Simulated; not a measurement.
# Stack of 1T-PtSSe under 1T-ZrSSe, shifted by two thirds of the diagonal in a perpendicular field

Aim: how the stack of 1T-PtSSe under 1T-ZrSSe, shifted by two thirds of the diagonal screens a field along its normal, and what the field does to its bands. A positive field points along +c.

Program: an electronic-structure code. Level of theory: plane-wave DFT, PBE-D3(BJ), built-in PAW. Results are calculated unless marked as measured.

**1. The structure**

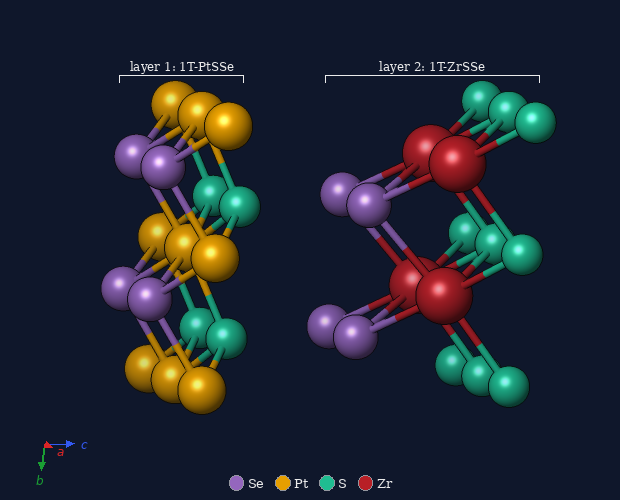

The starting structure, seen from the side, with the c axis across the page (selenium purple, platinum orange, sulfur teal, zirconium red). 2×2×1 cells are drawn. Bonds to atoms that aren't drawn are left out. Some periodic images of atoms are drawn too.

The cell holds 6 atoms: 2 Se, 1 Pt, 2 S and 1 Zr. Its edges and angles: a = 3.700 Å, b = 3.700 Å, c = 47.975 Å, α = 90.0°, β = 90.0°, γ = 120.0°. Regions: layer 1: 1T-PtSSe, 3 atoms (1 Se, 1 Pt and 1 S); layer 2: 1T-ZrSSe, 3 atoms (1 Se, 1 Zr and 1 S). Vacuum lies along c.

**2. Relaxation**

The starting cell is a guess, so the in-plane lattice and the atoms are relaxed first, with the slab cut off from its images along the normal.

Input file input.yaml:

```yaml
crystal:
  lattice:
    - [3.7, 0.0, 0.0]
    - [-1.85, 3.204293994, 0.0]
    - [0.0, 0.0, 47.9746654271]
  atoms:
    - { symbol: Se, position: [0.6666666667, 0.3333333333, 0.4116756172] }
    - { symbol: Pt, position: [0.0, 0.0, 0.4372720533] }
    - { symbol: S, position: [0.3333333333, 0.6666666667, 0.4559157933] }
    - { symbol: Se, position: [0.3333333333, 0.6666666667, 0.5194910152] }
    - { symbol: Zr, position: [0.6666666667, 0.3333333333, 0.5564830548] }
    - { symbol: S, position: [0.0, 0.0, 0.5883243828] }
  periodic: [true, true, false]
kpoints:
  mp_grid: { grid: [12, 12, 1] }
hamiltonian:
  xc: pbe
  dispersion: d3bj
scf:
  occupations: { method: fermi_dirac, width: 0.05 }
  convergence: { dr2_threshold: 1.0e-09 }
relax:
  f_tol: 0.004
  max_steps: 90
  cell: {}
output:
  write_potential: true
  write_density: true
  volumetric_format: npy
```

Launch:

```sh
$ dft run input.yaml --threads 2 --pin off --max-ram 3072MiB --backend cpu --events-out ev --progress --plain --runs-dir out
```

Numbers of over 12 decimals in the logs are rounded to 6 here.

The program printed:

```text
Warning: relax.cell: scf.convergence.dr2_threshold = 1e-9 eV is looser than the 1.75791586682e-10 eV advised for a relaxation that steers and ends on the stress (1e-10 eV for each atom of the cell: 6, times the square of relax.cell.stress_2d_tol = 0.05 N/m over 18.5 Å (the atoms' height at the walk's start and 5 Å past either face), 2.706e-2 GPa, over a crystal's default 0.05). What an SCF threshold leaves in a stress goes as its square root, and in the free energy as the threshold itself, and one threshold admits the most on a small cell: [figures from the program's tests cut] Set scf.convergence.dr2_threshold to 1.75791586682e-10 eV or tighter. [rest of the remark cut]
Engine: dft, x86_64-unknown-linux-gnu
Pseudopotentials: kind: paw
Pseudopotential: Se, paw, valence charge 16, recommended cutoff 420 eV (normal), Se.paw
Pseudopotential: Pt, paw, valence charge 18, recommended cutoff 420 eV (normal), Pt.paw
Pseudopotential: S, paw, valence charge 6, recommended cutoff 420 eV (normal), S.paw
Pseudopotential: Zr, paw, valence charge 12, recommended cutoff 420 eV (normal), Zr.paw
Functional definition: PBE
  parameter kappa = 0.804
  parameter beta = 0.066725
  exchange = pbe_x(kappa = kappa, mu = beta*pi^2/3)
  correlation = pbe_c(beta = beta)
Crystal: 6 atoms, lattice volume = 568.782 Å³
Basis set: ecut = 420 eV, 11165 PW (Γ), exchange–correlation on 50×50×648 points (8 copies of the dense FFT grid, shifted against one another)
Bands: 45, of which v1, the nominal top of the filled ones, is band 37 counted from 1 (36 counted from 0)
Symmetry: 6 space group operations
Space group: P3m1 (ITA 156), of the structure as read, at distance tolerance 8.3e-5 Å
k-points: 19 of 144 (time reversal used)
Non-local potential: Se, projectors of the file, l = 0: 2, l = 1: 2, l = 2: 3, l = 3: 1
Non-local potential: Pt, projectors of the file, l = 0: 3, l = 1: 2, l = 2: 2, l = 3: 1
Non-local potential: S, projectors of the file, l = 0: 2, l = 1: 2, l = 2: 2
Non-local potential: Zr, projectors of the file, l = 0: 3, l = 1: 2, l = 2: 2, l = 3: 2
PAW form: soft (Blöchl's): semilocal exchange-correlation on the pseudo side does not see the compensation charge
PAW one-centre angular grid: Se, 590 points (default); XC on 64 Gauss nodes
PAW one-centre angular grid: Pt, 590 points (default); XC on 64 Gauss nodes
PAW one-centre angular grid: S, 110 points (default); XC on 64 Gauss nodes
PAW one-centre angular grid: Zr, 590 points (default); XC on 64 Gauss nodes
Initial density: superposition of atomic densities (neutral atoms: chi_scale 0, normalization atom), corrected by the library's trained network
Initial wavefunctions: pseudopotential atomic-orbital guess
Functional: x = pbe(κ = 0.804, μ = 0.219515), c = pbe(β = 0.066725)
SCF iter   1: F=—  HF=-29455.737290 eV  |F-HF|=—  |Δ(HF+E_count)|=         —  Δρ=2.00e-3  dr2=1.32e-1  ethr=1.77e-3  ⟨swp⟩=16.3  Hψ=5473  notcnv=0  defer=8
preconditioner: auto → LDOS  [insulator: Δε(μ)=0.230 eV  Ē_g=8.459 eV  σ=0.050 eV  W_gap=0.78  n_scr=28 (ndim 8)  ℏωp=9.6 eV  f_vac=0.749  D(μ)=0.18/eV (n_scr^D=2)  ε∞_Penn≈2.3  β→1.0]
SCF iter   2: F=—  HF=-29455.748014 eV  |F-HF|=—  |Δ(HF+E_count)|=   1.07e-2  Δρ=2.51e-3  dr2=1.64e-1  ethr=1.78e-4  ⟨swp⟩=4.0  Hψ=2024  notcnv=0  defer=25
SCF iter   3: F=—  HF=-29455.724808 eV  |F-HF|=—  |Δ(HF+E_count)|=   2.32e-2  Δρ=5.61e-4  dr2=6.43e-3  ethr=1.78e-4  ⟨swp⟩=2.5  Hψ=1215  notcnv=0  defer=25
SCF iter   4: F=—  HF=-29455.724519 eV  |F-HF|=—  |Δ(HF+E_count)|=   2.90e-4  Δρ=3.11e-4  dr2=3.71e-3  ethr=8.69e-6  ⟨swp⟩=3.2  Hψ=1744  notcnv=0  defer=25
SCF iter   5: F=—  HF=-29455.724217 eV  |F-HF|=—  |Δ(HF+E_count)|=   3.01e-4  Δρ=1.17e-4  dr2=5.68e-4  ethr=5.01e-6  ⟨swp⟩=2.3  Hψ=1105  notcnv=0  defer=25
SCF iter   6: F=—  HF=-29455.724156 eV  |F-HF|=—  |Δ(HF+E_count)|=   6.12e-5  Δρ=4.14e-5  dr2=8.70e-5  ethr=7.68e-7  ⟨swp⟩=2.7  Hψ=1294  notcnv=0  defer=25
SCF iter   7: F=—  HF=-29455.724133 eV  |F-HF|=—  |Δ(HF+E_count)|=   2.28e-5  Δρ=2.20e-5  dr2=6.15e-6  ethr=1.18e-7  ⟨swp⟩=3.0  Hψ=1315  notcnv=0  defer=25
SCF iter   8: F=—  HF=-29455.724349 eV  |F-HF|=—  |Δ(HF+E_count)|=   2.16e-4  Δρ=7.38e-6  dr2=3.51e-7  ethr=8.31e-9  ⟨swp⟩=3.0  Hψ=1632  notcnv=0  defer=25
SCF iter   9: F=—  HF=-29455.724350 eV  |F-HF|=—  |Δ(HF+E_count)|=   2.92e-7  Δρ=2.90e-6  dr2=7.70e-8  ethr=4.75e-10  ⟨swp⟩=3.6  Hψ=1834  notcnv=0  defer=25
SCF iter  10: F=—  HF=-29455.724350 eV  |F-HF|=—  |Δ(HF+E_count)|=   8.41e-8  Δρ=8.70e-7  dr2=1.45e-8  ethr=1.04e-10  ⟨swp⟩=2.8  Hψ=1352  notcnv=0  defer=25
SCF iter  11: F=—  HF=-29455.724350 eV  |F-HF|=—  |Δ(HF+E_count)|=   1.03e-8  Δρ=4.48e-7  dr2=2.84e-9  ethr=1.96e-11  ⟨swp⟩=3.1  Hψ=1300  notcnv=0  defer=25
SCF iter  12: F=-29455.724350 eV  HF=-29455.724350 eV  |F-HF|=2.95e-9  |Δ(HF+E_count)|=   5.05e-9  Δρ=2.15e-7  dr2=4.21e-10  ethr=1.35e-12  ⟨swp⟩=11.5  Hψ=6134  notcnv=0
SCF 1 converged in 12 iterations: F = -29455.724350 eV  dr2 = 4.21e-10
  greatest PAW one-centre occupation: 1.000 electrons in one spin orbital (limit 2), on the Pt atom at site 1 (counted from 0), in its partial waves of l = 0
relax step   1: F+E_penalty+E_count = -29455.72434960 eV  Δ(F+E_penalty+E_count) = +0.000e0 eV  max|allowed force component| = 2.636e0 eV/Å  Δτ_max = 0.0000 Å  P = +2.613 N/m  Ω = 568.782 Å³  fix = [c, alpha, beta]  reactions: c +0.000 N/m  (12 SCF iters, accepted)
Crystal: 6 atoms, lattice volume = 567.975 Å³
Basis set: ecut = 420 eV, 11141 PW (Γ), exchange–correlation on 50×50×648 points (8 copies of the dense FFT grid, shifted against one another)
Initial density: handed on by an earlier stage of this run
Initial wavefunctions: those handed on with the density
iter 1 solved again at ethr=3.30e-4 eV; its pass at ethr=3.10e-3 eV (dr2=2.44e-1 eV) is discarded
SCF iter   1: F=—  HF=-29456.373593 eV  |F-HF|=—  |Δ(HF+E_count)|=         —  Δρ=6.15e-3  dr2=2.62e-1  ethr=3.30e-4  ⟨swp⟩=2.6  Hψ=5089  notcnv=0
preconditioner: auto → Resta (q_TF=auto, 1.943 Å⁻¹)  ε∞=2.3  [insulator: Δε(μ)=0.628 eV  Ē_g=8.280 eV  σ=0.050 eV  W_gap=1.00  n_scr=28 (ndim 8)  ℏωp=9.6 eV  f_vac=0.749  D(μ)=0.02/eV (n_scr^D=0)  ε∞_Penn≈2.3  vacuum switching on, ρ_ref=5.0e-3 e/Å³]
SCF iter   2: F=—  HF=-29456.337893 eV  |F-HF|=—  |Δ(HF+E_count)|=   3.57e-2  Δρ=3.37e-3  dr2=1.10e-1  ethr=3.30e-4  ⟨swp⟩=3.8  Hψ=1504  notcnv=0
SCF iter   3: F=—  HF=-29456.327741 eV  |F-HF|=—  |Δ(HF+E_count)|=   1.02e-2  Δρ=2.14e-3  dr2=5.09e-2  ethr=1.48e-4  ⟨swp⟩=3.6  Hψ=1514  notcnv=0
[...]
SCF iter  10: F=—  HF=-29456.417738 eV  |F-HF|=—  |Δ(HF+E_count)|=   2.21e-4  Δρ=6.21e-6  dr2=2.83e-7  ethr=5.06e-9  ⟨swp⟩=3.3  Hψ=1714  notcnv=0  defer=25
SCF iter  11: F=—  HF=-29456.417738 eV  |F-HF|=—  |Δ(HF+E_count)|=   2.39e-7  Δρ=2.11e-6  dr2=3.62e-8  ethr=3.82e-10  ⟨swp⟩=2.9  Hψ=1676  notcnv=0  defer=25
SCF iter  12: F=—  HF=-29456.417738 eV  |F-HF|=—  |Δ(HF+E_count)|=   3.77e-8  Δρ=1.48e-6  dr2=7.23e-8  ethr=4.89e-11  ⟨swp⟩=2.9  Hψ=1467  notcnv=0  defer=25
SCF iter  13: F=—  HF=-29456.417738 eV  |F-HF|=—  |Δ(HF+E_count)|=   3.17e-9  Δρ=4.88e-7  dr2=2.16e-9  ethr=4.89e-11  ⟨swp⟩=2.4  Hψ=1104  notcnv=0  defer=26
SCF iter  14: F=—  HF=-29456.417738 eV  |F-HF|=—  |Δ(HF+E_count)|=   1.56e-9  Δρ=3.42e-7  dr2=2.70e-9  ethr=1.35e-12  ⟨swp⟩=11.7  Hψ=6240  notcnv=0
SCF iter  15: F=-29456.417738 eV  HF=-29456.417738 eV  |F-HF|=1.46e-10  |Δ(HF+E_count)|=  2.98e-10  Δρ=1.25e-7  dr2=6.91e-11  ethr=1.35e-12  ⟨swp⟩=7.9  Hψ=5283  notcnv=0
SCF 3 converged in 15 iterations: F = -29456.417738 eV  dr2 = 6.91e-11
relax step   3: F+E_penalty+E_count = -29456.41773825 eV  Δ(F+E_penalty+E_count) = -9.373e-2 eV  max|allowed force component| = 1.264e-1 eV/Å  Δτ_max = 0.1939 Å  P = -0.200 N/m  Ω = 558.064 Å³  energy of the carried Pulay correction = +3.777e-4 eV  fix = [c, alpha, beta]  reactions: c -0.000 N/m  (15 SCF iters, accepted)
[...]
relax step   4: F+E_penalty+E_count = -29456.42682464 eV  Δ(F+E_penalty+E_count) = -9.086e-3 eV  max|allowed force component| = 9.727e-2 eV/Å  Δτ_max = 0.0961 Å  P = -0.084 N/m  Ω = 557.897 Å³  energy of the carried Pulay correction = +3.836e-4 eV  fix = [c, alpha, beta]  reactions: c -0.000 N/m  (14 SCF iters, accepted)
[...]
relax step   5: F+E_penalty+E_count = -29456.42778612 eV  Δ(F+E_penalty+E_count) = -9.615e-4 eV  max|allowed force component| = 7.029e-3 eV/Å  Δτ_max = 0.0080 Å  P = -0.257 N/m  Ω = 557.420 Å³  energy of the carried Pulay correction = +4.006e-4 eV  fix = [c, alpha, beta]  reactions: c -0.000 N/m  (10 SCF iters, accepted)
[...]
relax step   6: F+E_penalty+E_count = -29456.42806518 eV  Δ(F+E_penalty+E_count) = -2.791e-4 eV  max|allowed force component| = 5.231e-3 eV/Å  Δτ_max = 0.0054 Å  P = -0.069 N/m  Ω = 556.260 Å³  energy of the carried Pulay correction = +4.419e-4 eV  fix = [c, alpha, beta]  reactions: c -0.000 N/m  (10 SCF iters, accepted)
[...]
relax step   7: F+E_penalty+E_count = -29456.42809276 eV  Δ(F+E_penalty+E_count) = -2.758e-5 eV  max|allowed force component| = 1.864e-3 eV/Å  Δτ_max = 0.0006 Å  P = -0.001 N/m  Ω = 555.929 Å³  energy of the carried Pulay correction = +4.538e-4 eV  fix = [c, alpha, beta]  reactions: c -0.000 N/m  (8 SCF iters, accepted)
Initial wavefunctions: pseudopotential atomic-orbital guess (no wavefunctions were taken with the density)
iter 1 solved again at ethr=1.48e-7 eV; its pass at ethr=3.10e-3 eV (dr2=1.10e-4 eV) is discarded
SCF iter   1: F=—  HF=-29456.427474 eV  |F-HF|=—  |Δ(HF+E_count)|=         —  Δρ=1.57e-5  dr2=2.13e-7  ethr=1.48e-7  ⟨swp⟩=5.7  Hψ=9001  notcnv=0
preconditioner: auto → Resta (q_TF=auto, 1.950 Å⁻¹)  ε∞=2.4  [insulator: Δε(μ)=0.498 eV  Ē_g=8.229 eV  σ=0.050 eV  W_gap=0.98  n_scr=28 (ndim 8)  ℏωp=9.7 eV  f_vac=0.738  D(μ)=0.01/eV (n_scr^D=0)  ε∞_Penn≈2.4  vacuum switching on, ρ_ref=4.9e-3 e/Å³]
SCF iter   2: F=—  HF=-29456.427663 eV  |F-HF|=—  |Δ(HF+E_count)|=   1.89e-4  Δρ=7.87e-6  dr2=5.69e-8  ethr=2.88e-10  ⟨swp⟩=4.2  Hψ=2513  notcnv=0
SCF iter   3: F=—  HF=-29456.427663 eV  |F-HF|=—  |Δ(HF+E_count)|=   6.00e-8  Δρ=2.02e-6  dr2=1.07e-7  ethr=7.68e-11  ⟨swp⟩=3.0  Hψ=1722  notcnv=0
SCF iter   4: F=—  HF=-29456.427663 eV  |F-HF|=—  |Δ(HF+E_count)|=   7.04e-9  Δρ=1.02e-6  dr2=1.14e-8  ethr=7.68e-11  ⟨swp⟩=2.7  Hψ=1244  notcnv=0
SCF iter   5: F=—  HF=-29456.427663 eV  |F-HF|=—  |Δ(HF+E_count)|=  4.98e-10  Δρ=4.22e-7  dr2=2.36e-9  ethr=1.54e-11  ⟨swp⟩=2.9  Hψ=1346  notcnv=0
SCF iter   6: F=-29456.427663 eV  HF=-29456.427663 eV  |F-HF|=1.38e-10  |Δ(HF+E_count)|=  1.09e-11  Δρ=2.06e-7  dr2=1.12e-10  ethr=1.35e-12  ⟨swp⟩=15.1  Hψ=6245  notcnv=0
SCF 8 converged in 6 iterations: F = -29456.427663 eV  dr2 = 1.12e-10
relax step   8: F+E_penalty+E_count = -29456.42766318 eV  Δ(F+E_penalty+E_count) = +4.296e-4 eV  max|allowed force component| = 1.975e-3 eV/Å  Δτ_max = 0.0000 Å  P = -0.002 N/m  Ω = 555.929 Å³  fix = [c, alpha, beta]  reactions: c -0.000 N/m  stress off target by 2.49e-3 N/m on what of the cell is left free  SCF on the basis re-selected at this cell (its energy is not comparable with the rows above)  (6 SCF iters)
basis re-selected at this cell: Δ(F+E_penalty+E_count) = +4.296e-4 eV, ΔP = -0.001 N/m vs the last step (what re-selecting the basis moved, of the pressure what is left beyond the Pulay correction that the steps carried, after the strain that the cell walked since its last selection, with what the two solves' SCF thresholds leave and, on support functions, any second-order correction that the steps lacked; it is no m [...]
SCF converged after 6 iterations
Free energy (F): -29456.427663 eV
Harris-Foulkes:  -29456.427663 eV  (|F-HF|=1.38e-10)
Internal energy: -29456.427462 eV  (E = F + TS)
E sigma→0 (E₀):  -29456.427563 eV
Entropy (-TS):   -0.000201 eV (-0.034 meV/atom)
Fermi energy:    -5.101501 eV
--- Per-component energies (eV) ---
  E_band       = -2321.900125
  E_kinetic    = 1420.546486
  E_local      = -362658.190613  (includes V_loc(G=0)·N_el)
  E_nonlocal   = -857.537067
  E_hartree    = 180289.593416
  E_xc         = -826.953215
  E_vxc        = -865.990419  (∫ρ·V_xc dr)
  E_paw        = -17430.262055  (= ΣΔE_a)
  E_vpaw       = 60.086800  (= ΣTr[D̂ρ^β])
  E_aug_tail   = -0.000945  (compensation charges beyond the density's cutoff)
  E_ewald      = 170608.261527
  E_disp       = -1.884995  (pairwise vdW)
  E_smearing   = -0.000201  (= −TS)
  E_closure    = -0.000000  (closes the sum)
  Σ components = -29456.427663   (vs F -29456.427663, Δ=0.00e0)
--- Forces (eV/Å), atoms counted from 1 ---
  atom   1  Se     0.00000000     0.00000000    -0.00099793
  atom   2  Pt     0.00000000    -0.00000000    -0.00078243
  atom   3  S      0.00000000     0.00000000     0.00197486
  atom   4  Se     0.00000000     0.00000000     0.00051592
  atom   5  Zr     0.00000000    -0.00000000    -0.00086742
  atom   6  S      0.00000000    -0.00000000     0.00015401
  max |Σ_I F_I| component: 2.98e-6 eV/Å
--- 2D stress c σ (N/m, compression-positive) ---
       -0.002492      -0.000000      -0.000000
       -0.000000      -0.002492      -0.000000
       -0.000000      -0.000000      -0.000000
  P = ½ c Tr σ = -0.0025 N/m
--- Band table (eV; the first three rows and the last of 19) ---
  k-point 0: bands = [... 33 lower, -6.2195, -6.0825, -5.3262, -5.3262, -4.0844, -4.0844, -3.4053, -2.9872, ... 4 higher]
  k-point 1: bands = [... 33 lower, -6.2001, -5.9029, -5.8185, -5.5748, -4.0158, -3.7999, -3.4496, -3.2491, ... 4 higher]
  k-point 2: bands = [... 33 lower, -6.3575, -6.2349, -5.9714, -5.6681, -4.2414, -4.1352, -3.3402, -3.2837, ... 4 higher]
  k-point 18: bands = [... 33 lower, -7.5992, -7.4344, -7.0600, -6.6760, -4.3553, -3.8807, -3.2244, -2.8113, ... 4 higher]
  the weakly bound empty levels are not read free of the cell's end (no_gap_told)
--- Relaxed structure (7 steps of the walk, 7 accepted, 1 SCFs on fresh bases) ---
  F+E_penalty+E_count = -29456.42766318 eV   max|allowed force component| = 1.975e-3 eV/Å   (the final SCF, on the basis selected at the relaxed cell)
  cell:  # Å, volume = 555.9289 Å³
    - [3.657955, 0, 0]
    - [-1.828977, 3.167882, 0]
    - [0, 0, 47.9746654271]
  atoms:
    - { symbol: Se, position: [0.666667, 0.333333, 0.402641] }
    - { symbol: Pt, position: [-6.598344802205983e-18, 0, 0.430397] }
    - { symbol: S, position: [0.333333, 0.666667, 0.455306] }
    - { symbol: Se, position: [0.333333, 0.666667, 0.527297] }
    - { symbol: Zr, position: [0.666667, 0.333333, 0.561912] }
    - { symbol: S, position: [3.1528799142523196e-18, 0, 0.591610] }
```

Elapsed: 8.8 min, on 2 threads of Intel Xeon at 2.50GHz (Skylake/Cascade Lake), shared host; peak memory 1 GiB; 17 min of CPU time.

Step by step:

```csv
step,energy less that of the first step (eV),largest force component (eV/Å),volume (Å³)
1,0.0000,2.6361,568.78
2,-0.5997,0.4896,567.98
3,-0.6934,0.1264,558.06
4,-0.7025,0.0973,557.90
5,-0.7034,0.0070,557.42
6,-0.7037,0.0052,556.26
7,-0.7037,0.0019,555.93
8*,-0.7033,0.0020,555.93
```

Relaxation steps marked * repeat the geometry before them on a plane-wave basis chosen anew for their cell, so energy and pressure can jump there.

The run keeps the 6 symmetry operations that it works with, so distortions that break them were not tested.

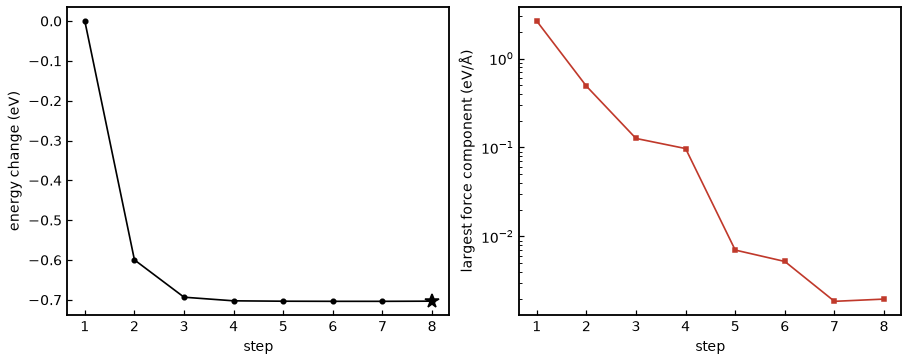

Energy and largest force along the relaxation. Stars mark steps on a basis chosen anew.

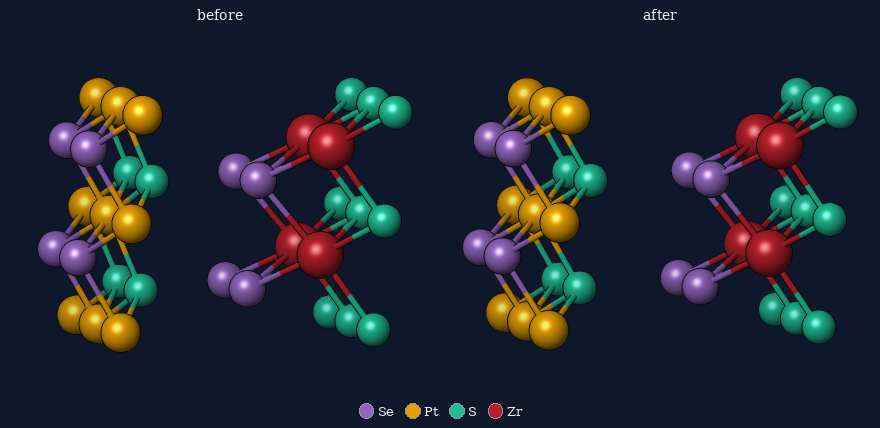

Before and after, at one scale. Bonds to atoms that aren't drawn are left out.

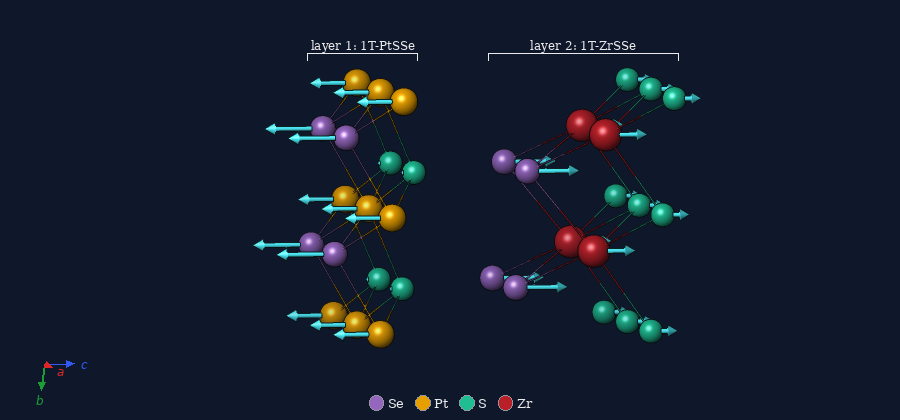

Displacements in the relaxation, exaggerated, measured against the changing cell; the longest in the cell stands for 0.43 Å. Bonds to atoms that aren't drawn are left out. 2×2×1 cells are drawn. Some periodic images of atoms are drawn too.

```csv
cell as run,before,after,change
a (Å),3.700,3.658,-1.1 %
b (Å),3.700,3.658,-1.1 %
```

The atoms that moved most (Å, along periodic axes as changes of fractional coordinates times the final cell, across vacuum about the mean position):

```csv
atom,dx,dy,dz,length
Se1,0.000,0.000,-0.433,0.433
Se4,0.000,0.000,0.374,0.374
Pt2,0.000,0.000,-0.330,0.330
Zr5,0.000,0.000,0.260,0.260
S6,0.000,0.000,0.158,0.158
S3,0.000,0.000,-0.029,0.029
```

Final coordinates:

```xyz
6
Lattice="3.6580 0.0000 0.0000 -1.8290 3.1679 0.0000 0.0000 0.0000 47.9747" Properties=species:S:1:pos:R:3
Se    1.8290    1.0560   19.3166
Pt    0.0000    0.0000   20.6481
S     0.0000    2.1119   21.8432
Se    0.0000    2.1119   25.2969
Zr    1.8290    1.0560   26.9575
S     0.0000    0.0000   28.3823
```

Numbers from this step:

```
energy at zero smearing : -29456.4276 eV
```

The lattice constant a goes from 3.700 to 3.658 Å.

[end of part 1 of 3]

[Logs are printed without paths, hosts, clocks, repeated set-up lines and the standing remarks that a program may print on its own settings, such as how far it seeks lower states.]

[Hosts, paths, dates, database ids (printed as entryN), source tags and the programs' standing remarks are cut or masked in the printed files.]

[Maps of the electrostatic potential energy from the program leave out the sawtooth potential of an applied field or a dipole correction, so their vacuum need not be flat; planar profiles and work functions include it.]
